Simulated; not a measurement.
# Li2NiIrC6N6: a trial structure relaxed, part 2 of 3

The task: take a trial cell of Li2NiIrC6N6 to zero force and stress.

DFT PBE, scalar-relativistic, plane waves, PAW. The steps go on from the part before.

### 3 Coarse relaxation

input.yaml reads:

```yaml
crystal:
  lattice:
    - [0.0, 5.0945, 5.0945]
    - [5.0945, 0.0, 5.0945]
    - [5.0945, 5.0945, 0.0]
  atoms:
    - { symbol: Li, position: [0.25, 0.25, 0.25] }
    - { symbol: Li, position: [0.75, 0.75, 0.75] }
    - { symbol: Ni, position: [0.5, 0.5, 0.5], spin: 2.0 }
    - { symbol: Ir, position: [0.0, 0.0, 0.0], spin: 1.0 }
    - { symbol: C, position: [0.81185592, 0.18814408, 0.18814408] }
    - { symbol: C, position: [0.18814408, 0.81185592, 0.18814408] }
    - { symbol: C, position: [0.18814408, 0.18814408, 0.81185592] }
    - { symbol: C, position: [0.18814408, 0.81185592, 0.81185592] }
    - { symbol: C, position: [0.81185592, 0.18814408, 0.81185592] }
    - { symbol: C, position: [0.81185592, 0.81185592, 0.18814408] }
    - { symbol: "N", position: [0.6970262, 0.3029738, 0.3029738] }
    - { symbol: "N", position: [0.3029738, 0.6970262, 0.3029738] }
    - { symbol: "N", position: [0.3029738, 0.3029738, 0.6970262] }
    - { symbol: "N", position: [0.3029738, 0.6970262, 0.6970262] }
    - { symbol: "N", position: [0.6970262, 0.3029738, 0.6970262] }
    - { symbol: "N", position: [0.6970262, 0.6970262, 0.3029738] }
basis:
  ecutwfc: 420
kpoints:
  mp_grid: { grid: [4, 4, 4] }
hamiltonian:
  xc: pbe
scf:
  occupations: { method: gaussian, width: 0.1 }
  lower_state_search: "off"
output:
  forces: true
  stress: true
  eigenvalues: true
  populations: true
magnetization:
  spin_polarized: true
relax:
  adjacent_minimum: "off"
  f_tol: 0.04
  max_steps: 70
  cell: { stress_tol: 0.4 }
```

Started as:

```
$ dft run input.yaml --threads 1 --pin off --max-ram 2560MiB --backend cpu --events-out ev --progress --plain --runs-dir out
```

Standard output:

```text
Warning: RAYON_NUM_THREADS=1 ignored (pool sized by the plan → 1); use --threads N
Engine: dft, x86_64-unknown-linux-gnu
Pseudopotentials: kind: paw
Pseudopotential: Li, paw, valence charge 3, recommended cutoff 420 eV (normal), Li.paw
Pseudopotential: Ni, paw, valence charge 18, recommended cutoff 420 eV (normal), Ni.paw
Pseudopotential: Ir, paw, valence charge 17, recommended cutoff 420 eV (normal), Ir.paw
Pseudopotential: C, paw, valence charge 4, recommended cutoff 420 eV (normal), C.paw
Pseudopotential: N, paw, valence charge 5, recommended cutoff 420 eV (normal), N.paw
Functional definition: PBE
  parameter kappa = 0.804
  parameter beta = 0.06672455060314922
  exchange = pbe_x(kappa = kappa, mu = beta*pi^2/3)
  correlation = pbe_c(beta = beta)
Crystal: 16 atoms, lattice volume = 264.445 Å³
Basis set: ecut = 420 eV, 5065 PW (Γ), exchange–correlation on 100×100×100 points (8 copies of the dense FFT grid, shifted against one another)
Bands: 65, of which v1, the nominal top of the filled ones, is band 48 counted from 1 (47 counted from 0)
Symmetry: 48 space group operations
Space group: Fm-3m (ITA 225), of the structure as read, at distance tolerance 6.4e-5 Å
Magnetic group: BNS 225.116 (UNI 1618), of the structure as read, at distance tolerance 6.4e-5 Å
k-points: 8 of 64
Non-local potential: Li, projectors of the file, l = 0: 3, l = 1: 2, l = 2: 1
Non-local potential: Ni, projectors of the file, l = 0: 3, l = 1: 2, l = 2: 3, l = 3: 1
Non-local potential: Ir, projectors of the file, l = 0: 3, l = 1: 2, l = 2: 2, l = 3: 1
Non-local potential: C, projectors of the file, l = 0: 2, l = 1: 2, l = 2: 1
Non-local potential: N, projectors of the file, l = 0: 2, l = 1: 2, l = 2: 1
PAW form: soft (Blöchl's): semilocal exchange-correlation on the pseudo side does not see the compensation charge
PAW one-centre angular grid: Li, 110 points (default); XC on 64 Gauss nodes
PAW one-centre angular grid: Ni, 590 points (default); XC on 64 Gauss nodes
PAW one-centre angular grid: Ir, 590 points (default); XC on 64 Gauss nodes
PAW one-centre angular grid: C, 110 points (default); XC on 64 Gauss nodes
PAW one-centre angular grid: N, 110 points (default); XC on 64 Gauss nodes
Starting moments: Σ|m| = 3 μB on 2 of 16 sites
Initial wavefunctions: pseudopotential atomic-orbital guess
Functional: x = pbe(κ = 0.804, μ = 0.2195149727645171), c = pbe(β = 0.06672455060314922)
SCF iter   1: F=—  HF=-22006.679607 eV  |F-HF|=—  |Δ(HF+E_count)|=         —  Δρ=1.47e-1 (↑5.88e-2 ↓1.47e-1)  dr2=9.31e1  dr2_m=7.45e0  M=0.929 μB ∫|m|=1.067 μB  β_m=0.30  ethr=3.10e-3  ⟨swp⟩=6.1  Hψ=4267  notcnv=0
preconditioner: auto → Kerker (q_TF=auto, 2.300 Å⁻¹)  [metal: Δε(μ)=0.084 eV  Ē_g=12.656 eV  σ=0.100 eV  W_gap=0.45  n_scr=58 (ndim 8)  ℏωp=19.8 eV  f_vac=0.057  D(μ)=7.64/eV (n_scr^D=58)]
spin=Collinear: Kerker preconditioning applied to the charge; magnetization (m = ρ↑ − ρ↓) channel mixes plain (no charge-response kernel on spin).
SCF iter   2: F=—  HF=-21994.589974 eV  |F-HF|=—  |Δ(HF+E_count)|=    1.21e1  Δρ=3.83e-2 (↑3.83e-2 ↓3.77e-2)  dr2=1.33e1  dr2_m=5.55e-1  M=1.000 μB ∫|m|=1.319 μB  β_m=0.30  ethr=3.10e-3  ⟨swp⟩=3.7  Hψ=2245  notcnv=0  defer=185
SCF iter   3: F=—  HF=-21991.929240 eV  |F-HF|=—  |Δ(HF+E_count)|=    2.66e0  Δρ=2.98e-2 (↑2.34e-2 ↓2.98e-2)  dr2=9.20e0  dr2_m=3.46e-1  M=1.000 μB ∫|m|=1.236 μB  β_m=0.30  ethr=3.10e-3  ⟨swp⟩=2.6  Hψ=2067  notcnv=0  defer=177
SCF iter   4: F=—  HF=-21989.401854 eV  |F-HF|=—  |Δ(HF+E_count)|=    2.53e0  Δρ=5.82e-2 (↑1.58e-2 ↓5.82e-2)  dr2=1.04e1  dr2_m=1.37e0  M=1.926 μB ∫|m|=2.184 μB  β_m=0.30  ethr=3.10e-3  ⟨swp⟩=2.6  Hψ=1914  notcnv=0  defer=184
SCF iter   5: F=—  HF=-21989.639490 eV  |F-HF|=—  |Δ(HF+E_count)|=   2.38e-1  Δρ=3.16e-2 (↑9.79e-3 ↓3.16e-2)  dr2=5.15e0  dr2_m=3.84e-1  M=1.000 μB ∫|m|=1.221 μB  β_m=0.30  ethr=3.10e-3  ⟨swp⟩=2.6  Hψ=2097  notcnv=0  defer=152
SCF iter   6: F=—  HF=-21989.190092 eV  |F-HF|=—  |Δ(HF+E_count)|=   4.49e-1  Δρ=1.81e-2 (↑8.19e-3 ↓1.81e-2)  dr2=2.42e0  dr2_m=1.06e-1  M=1.055 μB ∫|m|=1.284 μB  β_m=0.30  ethr=3.10e-3  ⟨swp⟩=1.8  Hψ=1233  notcnv=0  defer=167
SCF iter   7: F=—  HF=-21989.102125 eV  |F-HF|=—  |Δ(HF+E_count)|=   8.80e-2  Δρ=2.97e-2 (↑5.91e-3 ↓2.97e-2)  dr2=1.90e0  dr2_m=7.21e-1  M=1.801 μB ∫|m|=1.999 μB  β_m=0.30  ethr=2.54e-3  ⟨swp⟩=3.0  Hψ=1044  notcnv=0  defer=167
SCF iter   8: F=—  HF=-21989.080078 eV  |F-HF|=—  |Δ(HF+E_count)|=   2.20e-2  Δρ=4.57e-3 (↑4.57e-3 ↓4.38e-3)  dr2=3.11e-2  dr2_m=4.14e-2  M=1.486 μB ∫|m|=1.708 μB  β_m=0.30  ethr=2.00e-3  ⟨swp⟩=1.4  Hψ=1238  notcnv=0  defer=152
SCF iter   9: F=—  HF=-21989.122258 eV  |F-HF|=—  |Δ(HF+E_count)|=   4.22e-2  Δρ=5.33e-3 (↑4.16e-3 ↓5.33e-3)  dr2=2.09e-1  dr2_m=6.38e-3  M=1.398 μB ∫|m|=1.610 μB  β_m=0.30  ethr=3.28e-5  ⟨swp⟩=2.0  Hψ=1739  notcnv=0  defer=152
Mixer restart at iter 9: flushing history
spin-set hold released at iteration 9 (site moments contracting): the magnetisation degrees of freedom join the quasi-Newton model from the next iteration; the mixer history was flushed
SCF iter  10: F=—  HF=-21989.125709 eV  |F-HF|=—  |Δ(HF+E_count)|=   3.45e-3  Δρ=1.09e-2 (↑1.68e-3 ↓1.09e-2)  dr2=2.74e-1  dr2_m=7.00e-2  M=1.578 μB ∫|m|=1.798 μB  β_m=0.16  ethr=3.28e-5  ⟨swp⟩=2.0  Hψ=2032  notcnv=0  defer=168
SCF iter  11: F=—  HF=-21989.113275 eV  |F-HF|=—  |Δ(HF+E_count)|=   1.24e-2  Δρ=3.28e-3 (↑1.65e-3 ↓3.28e-3)  dr2=1.15e-2  dr2_m=1.32e-2  M=1.478 μB ∫|m|=1.702 μB  β_m=0.23  ethr=3.28e-5  ⟨swp⟩=2.0  Hψ=1618  notcnv=0  defer=168
SCF iter  12: F=—  HF=-21989.116493 eV  |F-HF|=—  |Δ(HF+E_count)|=   3.22e-3  Δρ=3.71e-3 (↑9.12e-4 ↓3.71e-3)  dr2=2.13e-2  dr2_m=1.17e-2  M=1.499 μB ∫|m|=1.728 μB  β_m=0.44  ethr=1.21e-5  ⟨swp⟩=2.0  Hψ=958  notcnv=0  defer=168
SCF iter  13: F=—  HF=-21989.120659 eV  |F-HF|=—  |Δ(HF+E_count)|=   4.17e-3  Δρ=4.54e-3 (↑2.43e-4 ↓4.54e-3)  dr2=5.66e-2  dr2_m=1.17e-2  M=1.538 μB ∫|m|=1.778 μB  β_m=0.75  ethr=1.21e-5  ⟨swp⟩=2.0  Hψ=952  notcnv=0  defer=168
SCF iter  14: F=—  HF=-21989.118463 eV  |F-HF|=—  |Δ(HF+E_count)|=   2.20e-3  Δρ=3.10e-4 (↑1.09e-4 ↓3.10e-4)  dr2=4.18e-4  dr2_m=6.33e-5  M=1.492 μB ∫|m|=1.742 μB  β_m=0.86  ethr=1.21e-5  ⟨swp⟩=1.9  Hψ=1111  notcnv=0  defer=157
SCF iter  15: F=—  HF=-21989.118543 eV  |F-HF|=—  |Δ(HF+E_count)|=   7.92e-5  Δρ=6.16e-4 (↑1.06e-4 ↓6.16e-4)  dr2=1.18e-3  dr2_m=1.70e-4  M=1.485 μB ∫|m|=1.734 μB  β_m=0.86  ethr=4.40e-7  ⟨swp⟩=2.0  Hψ=1470  notcnv=0  defer=152
SCF iter  16: F=—  HF=-21989.118483 eV  |F-HF|=—  |Δ(HF+E_count)|=   5.95e-5  Δρ=1.53e-4 (↑5.75e-5 ↓1.53e-4)  dr2=1.33e-4  dr2_m=8.94e-6  M=1.489 μB ∫|m|=1.738 μB  β_m=0.93  ethr=4.40e-7  ⟨swp⟩=2.0  Hψ=1079  notcnv=0  defer=152
SCF iter  17: F=—  HF=-21989.118483 eV  |F-HF|=—  |Δ(HF+E_count)|=   1.40e-7  Δρ=2.70e-4 (↑2.88e-5 ↓2.70e-4)  dr2=2.07e-4  dr2_m=4.29e-5  M=1.488 μB ∫|m|=1.738 μB  β_m=0.73  ethr=1.40e-7  ⟨swp⟩=2.2  Hψ=1221  notcnv=0  defer=152
SCF iter  18: F=—  HF=-21989.118471 eV  |F-HF|=—  |Δ(HF+E_count)|=   1.23e-5  Δρ=9.36e-5 (↑1.27e-5 ↓9.36e-5)  dr2=3.35e-5  dr2_m=5.18e-6  M=1.490 μB ∫|m|=1.739 μB  β_m=0.76  ethr=1.40e-7  ⟨swp⟩=1.8  Hψ=916  notcnv=0  defer=152
SCF iter  19: F=—  HF=-21989.118315 eV  |F-HF|=—  |Δ(HF+E_count)|=   1.56e-4  Δρ=6.11e-5 (↑2.07e-5 ↓6.11e-5)  dr2=1.60e-5  dr2_m=1.09e-6  M=1.490 μB ∫|m|=1.739 μB  β_m=0.58  ethr=3.53e-8  ⟨swp⟩=1.6  Hψ=954  notcnv=0  defer=152
SCF iter  20: F=—  HF=-21989.118314 eV  |F-HF|=—  |Δ(HF+E_count)|=   1.06e-6  Δρ=6.26e-6 (↑3.82e-6 ↓6.26e-6)  dr2=1.86e-7  dr2_m=2.70e-8  M=1.491 μB ∫|m|=1.740 μB  β_m=0.79  ethr=1.69e-8  ⟨swp⟩=1.9  Hψ=925  notcnv=0  defer=152
SCF iter  21: F=—  HF=-21989.118314 eV  |F-HF|=—  |Δ(HF+E_count)|=   2.37e-7  Δρ=2.70e-5 (↑4.26e-6 ↓2.70e-5)  dr2=2.49e-6  dr2_m=3.39e-7  M=1.491 μB ∫|m|=1.740 μB  β_m=0.79  ethr=1.05e-10  ⟨swp⟩=11.1  Hψ=5191  notcnv=0
SCF iter  22: F=-21989.118314 eV  HF=-21989.118314 eV  |F-HF|=1.61e-9  |Δ(HF+E_count)|=   1.45e-7  Δρ=1.18e-6 (↑6.57e-7 ↓1.18e-6)  dr2=8.78e-9  dr2_m=3.27e-10  M=1.491 μB ∫|m|=1.740 μB  ethr=1.05e-10  ⟨swp⟩=2.5  Hψ=3500  notcnv=0
SCF 1 converged in 22 iterations: F = -21989.118314 eV  dr2 = 8.78e-9
relax step   1: F+E_penalty+E_count = -21989.11831382 eV  Δ(F+E_penalty+E_count) = +0.000e0 eV  max|allowed force component| = 2.374e0 eV/Å  Δτ_max = 0.0000 Å  P = +8.467 GPa  Ω = 264.445 Å³  (22 SCF iters, dr2 threshold 1.00e-7 eV, accepted)
[... from here on, the SCF cycles and remarks between the steps are left out ...]
relax step   2: F+E_penalty+E_count = -21989.88515859 eV  Δ(F+E_penalty+E_count) = -7.668e-1 eV  max|allowed force component| = 3.566e-1 eV/Å  Δτ_max = 0.0416 Å  P = +1.368 GPa  Ω = 283.174 Å³  energy of the carried Pulay correction = -3.751e-2 eV  (12 SCF iters, dr2 threshold 1.60e-6 eV, accepted)
relax step   3: F+E_penalty+E_count = -21989.92338274 eV  Δ(F+E_penalty+E_count) = -3.822e-2 eV  max|allowed force component| = 1.087e-1 eV/Å  Δτ_max = 0.0158 Å  P = +0.288 GPa  Ω = 289.337 Å³  energy of the carried Pulay correction = -4.929e-2 eV  (10 SCF iters, dr2 threshold 1.60e-6 eV, accepted)
relax step   4: F+E_penalty+E_count = -21989.92422700 eV  Δ(F+E_penalty+E_count) = -8.443e-4 eV  max|allowed force component| = 1.076e-2 eV/Å  Δτ_max = 0.0077 Å  P = +0.014 GPa  Ω = 291.537 Å³  energy of the carried Pulay correction = -5.344e-2 eV  (9 SCF iters, dr2 threshold 7.39e-7 eV, accepted)
relax step   5: F+E_penalty+E_count = -21990.00996843 eV  Δ(F+E_penalty+E_count) = -8.574e-2 eV  max|allowed force component| = 1.509e-2 eV/Å  Δτ_max = 0.0000 Å  P = +0.418 GPa  Ω = 291.537 Å³  stress off target by 4.18e-1 GPa  SCF on the basis re-selected at this cell (its energy is not comparable with the rows above)  (15 SCF iters)
relax step   6: F+E_penalty+E_count = -21990.00928636 eV  Δ(F+E_penalty+E_count) = +6.821e-4 eV  max|allowed force component| = 1.902e-3 eV/Å  Δτ_max = 0.0052 Å  P = +0.070 GPa  Ω = 293.710 Å³  energy of the carried Pulay correction = -4.212e-3 eV  (10 SCF iters, dr2 threshold 4.38e-7 eV, accepted)
relax step   7: F+E_penalty+E_count = -21990.01372386 eV  Δ(F+E_penalty+E_count) = -4.438e-3 eV  max|allowed force component| = 2.183e-3 eV/Å  Δτ_max = 0.0000 Å  P = +0.078 GPa  Ω = 293.710 Å³  stress off target by 7.75e-2 GPa  SCF on the basis re-selected at this cell (its energy is not comparable with the rows above)  (9 SCF iters)
basis re-selected at this cell: Δ(F+E_penalty+E_count) = -4.438e-3 eV, ΔP = +0.008 GPa vs the last step (what re-selecting the basis moved, of the pressure what is left beyond the Pulay correction that the steps carried, after the strain that the cell walked since its last selection, with what the two solves' SCF thresholds leave and, on support functions, any second-order correction that the steps lacked; it is no measure of the basis error at this ecutwfc). This SCF's stress stands 7.75e-2 GPa from its target on what of the cell is left free (relax.cell.stress_tol is 4.00e-1 GPa) and its largest allowed force component is 2.18e-3 eV/Å (relax.f_tol is 4.00e-2 eV/Å): within both
SCF converged after 9 iterations
Magnetization: 1.4414 μB (48.2207 up, 46.7793 down)
Absolute magnetization: 1.6633 μB (∫|ρ↑−ρ↓|, with the PAW one-centre terms)
Spin contamination: 0.0249 ħ² per cell (⟨S²⟩ above its minimum at these occupations)
Per-site moments (μB) at R_I (Å): [(-0.0008394042325963262, 1.5552576425333242), (-0.0008394042325958718, 1.5552576425333235), (1.27293162299419, 0.8630474964227342), (-0.0046305392975592476, 0.8303743448934169), (-0.0007939207176483117, 0.4828841354056809), (-0.000793920717648348, 0.4828841354056809), (-0.0007939207176483412, 0.4828841354056809), (-0.0007939207176483284, 0.4828841354056795), (-0.0007939207176483082, 0.4828841354056795), (-0.0007939207176483411, 0.4828841354056795), (0.019007573176964783, 0.4828841354056809), (0.019007573176964675, 0.4828841354056809), (0.019007573176964734, 0.4828841354056809), (0.019007573176964665, 0.4828841354056795), (0.019007573176964578, 0.4828841354056795), (0.019007573176964606, 0.4828841354056795)]
Free energy (F): -21990.013724 eV
Harris-Foulkes:  -21990.013724 eV  (|F-HF|=4.00e-11)
Internal energy: -21989.970646 eV  (E = F + TS)
E sigma→0 (E₀):  -21989.992185 eV
Entropy (-TS):   -0.043078 eV (-2.692 meV/atom)
Fermi energy:    4.592329 eV
--- Per-component energies (eV) ---
  E_band       = -1507.661431
  E_kinetic    = 2224.185443
  E_local      = -14215.082885  (includes V_loc(G=0)·N_el)
  E_nonlocal   = 1100.165664
  E_hartree    = 5774.025664
  E_xc         = -1001.504037
  E_vxc        = -1222.128724  (∫ρ·V_xc dr)
  E_paw        = -12257.594231  (= ΣΔE_a)
  E_vpaw       = -942.856963  (= ΣTr[D̂ρ^β])
  E_aug_tail   = 0.001314  (compensation charges beyond the density's cutoff)
  E_ewald      = -3614.167577
  E_smearing   = -0.043078  (= −TS)
  E_closure    = 0.000000  (closes the sum)
  Σ components = -21990.013724   (vs F -21990.013724, Δ=0.00e0)
--- Forces (eV/Å), atoms counted from 1 ---
  atom   1  Li     0.00000000    -0.00000000    -0.00000000
  atom   2  Li    -0.00000000     0.00000000     0.00000000
  atom   3  Ni     0.00000000    -0.00000000     0.00000000
  atom   4  Ir    -0.00000000     0.00000000     0.00000000
  atom   5  C      0.00218251     0.00000000    -0.00000000
  atom   6  C     -0.00000000     0.00218251    -0.00000000
  atom   7  C      0.00000000     0.00000000     0.00218251
  atom   8  C     -0.00218251     0.00000000    -0.00000000
  atom   9  C      0.00000000    -0.00218251     0.00000000
  atom  10  C      0.00000000     0.00000000    -0.00218251
  atom  11  N      0.00096252    -0.00000000    -0.00000000
  atom  12  N     -0.00000000     0.00096252    -0.00000000
  atom  13  N      0.00000000     0.00000000     0.00096252
  atom  14  N     -0.00096252     0.00000000     0.00000000
  atom  15  N      0.00000000    -0.00096252     0.00000000
  atom  16  N      0.00000000    -0.00000000    -0.00096252
  max |Σ_I F_I| component: 1.33e-17 eV/Å
--- Stress (GPa, compression-positive) ---
        0.077537       0.000000      -0.000000
        0.000000       0.077537      -0.000000
       -0.000000       0.000000       0.077537
  P = ⅓ Tr σ = 0.0775 GPa (0.775 kbar)
--- Band table (eV; the first three rows and the last of 16) ---
  k-point 0 ↑: bands = ["-100.3509", "-90.5825", "-60.7432", "-60.7432", "-60.7432", "-47.4729", "-47.4729", "-47.4729", "-46.3192", "-46.3192", "-15.5277", "-15.2999", "-15.2999", "-15.2999", "-15.2384", "-15.2384", "-7.4072", "-5.8840", "-5.8840", "-4.5668", "-4.5409", "-4.5409", "-4.5409", "-3.1681", "-3.1681", "-3.1681", "-3.0440", "-3.0440", "-1.8522", "-1.8522", "-1.8522", "-1.3298", "-1.3298", "-1.3298", "-1.3004", "-1.3004", "-1.3004", "-0.8001", "-0.8001", "-0.8001", "-0.2352", "-0.2352", "-0.2352", "1.9209", "1.9209", "1.9209", "2.6041", "2.6041", "4.1387", "5.3200", "6.2052", "6.2052", "6.2052", "6.7340", "6.7340", "6.7340", "6.8928", "6.8928", "7.0817", "7.0817", "7.0817", "7.6927", "7.6927", "7.6927", "8.2093"]
[... 3 lines left out ...]
--- Relaxed structure (5 steps of the walk, 5 accepted, 2 SCFs on fresh bases) ---
  F+E_penalty+E_count = -21990.01372386 eV   max|allowed force component| = 2.183e-3 eV/Å   (the final SCF, on the basis selected at the relaxed cell)
  cell:  # Å, volume = 293.7095 Å³
    - [1.3853042714434905e-34, 5.275893276901411, 5.275893276901411]
    - [5.275893276901411, 8.136672215030144e-34, 5.275893276901411]
    - [5.275893276901411, 5.275893276901411, -6.3692150411194866e-34]
  atoms:
    - { symbol: Li, position: [0.25, 0.25, 0.25] }
    - { symbol: Li, position: [0.7500000000000001, 0.7500000000000001, 0.7500000000000001] }
    - { symbol: Ni, position: [0.5, 0.5, 0.5] }
    - { symbol: Ir, position: [-2.766636223831898e-19, -1.9153635395759104e-19, 2.1281817106399157e-19] }
    - { symbol: C, position: [0.8092238973344619, 0.19077610266553813, 0.19077610266553813] }
    - { symbol: C, position: [0.19077610266553813, 0.8092238973344619, 0.19077610266553813] }
    - { symbol: C, position: [0.19077610266553816, 0.19077610266553816, 0.8092238973344619] }
    - { symbol: C, position: [0.19077610266553824, 0.8092238973344618, 0.8092238973344617] }
    - { symbol: C, position: [0.8092238973344618, 0.19077610266553824, 0.8092238973344617] }
    - { symbol: C, position: [0.8092238973344618, 0.8092238973344618, 0.19077610266553824] }
    - { symbol: N, position: [0.6982826646744641, 0.3017173353255359, 0.3017173353255359] }
    - { symbol: N, position: [0.3017173353255359, 0.6982826646744641, 0.3017173353255359] }
    - { symbol: N, position: [0.3017173353255359, 0.3017173353255359, 0.6982826646744641] }
    - { symbol: N, position: [0.3017173353255357, 0.6982826646744643, 0.6982826646744642] }
    - { symbol: N, position: [0.6982826646744643, 0.3017173353255357, 0.6982826646744642] }
    - { symbol: N, position: [0.6982826646744643, 0.6982826646744643, 0.3017173353255357] }
--- Löwdin populations: 16 sites ---
  site symbol       q [e]    m [muB]
     0     Li      2.2903    -0.0008
     1     Li      2.2903    -0.0008
     2     Ni     17.0105     1.2310
     3     Ir     16.0243    -0.0026
     4      C      4.1468    -0.0146
     5      C      4.1468    -0.0146
     6      C      4.1468    -0.0146
     7      C      4.1468    -0.0146
     8      C      4.1468    -0.0146
     9      C      4.1468    -0.0146
    10      N      5.3013     0.0493
    11      N      5.3013     0.0493
    12      N      5.3013     0.0493
    13      N      5.3013     0.0493
    14      N      5.3013     0.0493
    15      N      5.3013     0.0493
  spilling = 0.007326 (of n_electrons = 95.000000)
```

It took 99 s on 1 thread of Intel Xeon Platinum 8559C (Emerald Rapids), shared host; peak memory 0.81 GiB.

Relaxation path:

```csv
step,E - E(step 1) (eV/cell),largest force component (eV/Å),pressure (GPa),volume (Å³)
1,0.0000,2.3744,8.47,264.44
2,-0.7668,0.3566,1.37,283.17
3,-0.8051,0.1087,0.29,289.34
4,-0.8059,0.0108,0.01,291.54
5,-0.8917,0.0151,0.42,291.54
6,-0.8910,0.0019,0.07,293.71
7,-0.8954,0.0022,0.08,293.71
```

Step 1 is the start. Steps 5, 7 each repeat the geometry before them on a plane-wave basis chosen anew, so the energy can jump there without any move.

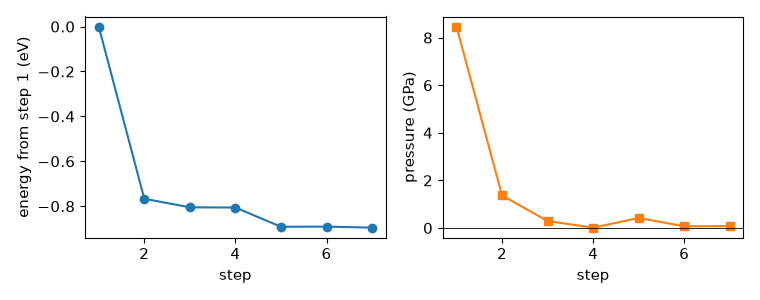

Energy and pressure along the relaxation.

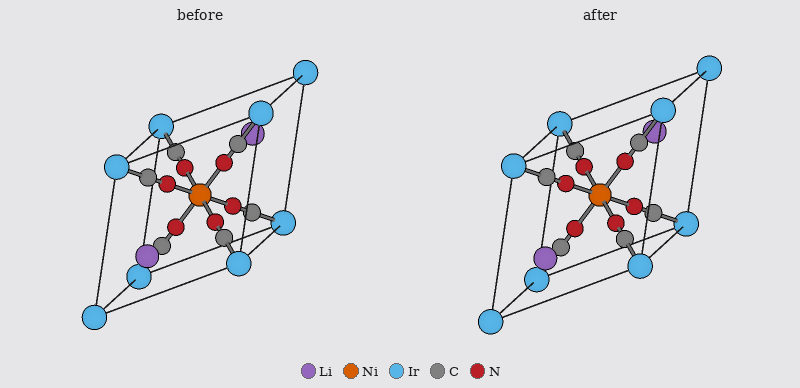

Before and after, at one scale.

|  | before | after | change |
| --- | --- | --- | --- |
| a (Å) | 7.205 | 7.461 | +3.6 % |
| b (Å) | 7.205 | 7.461 | +3.6 % |
| c (Å) | 7.205 | 7.461 | +3.6 % |
| volume (Å³/atom) | 16.53 | 18.36 | +11.1 % |
| shortest distance (Å) | 1.170 | 1.171 | +0.1 % |
| space group (0.01 Å) | Fm-3m | Fm-3m | same |

Forces and stress were held to the start's 48 operations: a distortion of lower symmetry was not tested.

Site by site:

```csv
atom,moment in the atom's sphere (μB),Löwdin electrons
Li1,0.00,2.29
Li2,0.00,2.29
Ni3,1.27,17.01
Ir4,0.00,16.02
C5,0.00,4.15
C6,0.00,4.15
C7,0.00,4.15
C8,0.00,4.15
C9,0.00,4.15
C10,0.00,4.15
N11,0.02,5.30
N12,0.02,5.30
N13,0.02,5.30
N14,0.02,5.30
N15,0.02,5.30
N16,0.02,5.30
```

The Löwdin counts miss 0.70 of the 95 electrons, which the atomic orbitals do not span, so they are no charges.

(Continued in part 3 of 3.)
